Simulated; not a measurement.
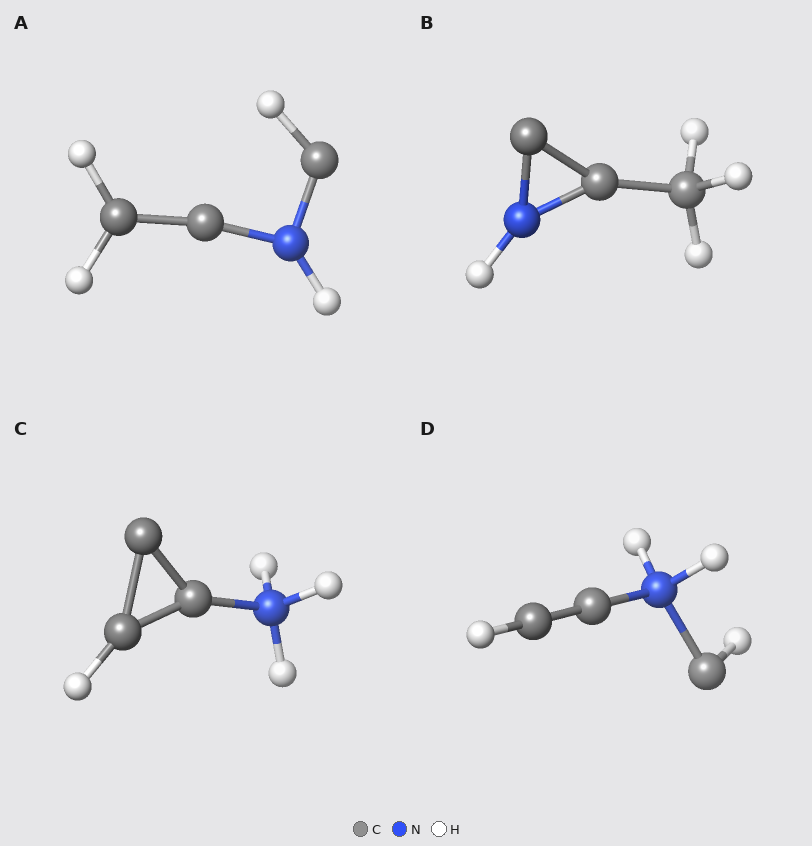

4 stationary structures of one formula. Charge +1, singlet. Geometries: PBE-D4/def2-SVP. Electronic energies: PBE-D4/def2-SVP, without zero-point energy. No frequency run is at hand to confirm each as a minimum. Each is one conformer, not always the lowest.

Question: Which structure is the most stable?

Answer: B is lowest; C lies 9.9 kJ/mol above it (Cs), A lies 90.3 kJ/mol above it (Cs), D lies 305.8 kJ/mol above it.

Timing: 4 timed runs behind this (inputs of 8 atoms) needed 5.5 to 17 s of wall time each, on 2 threads of Arm Neoverse V2. The hosts were shared, and the program was a development build.
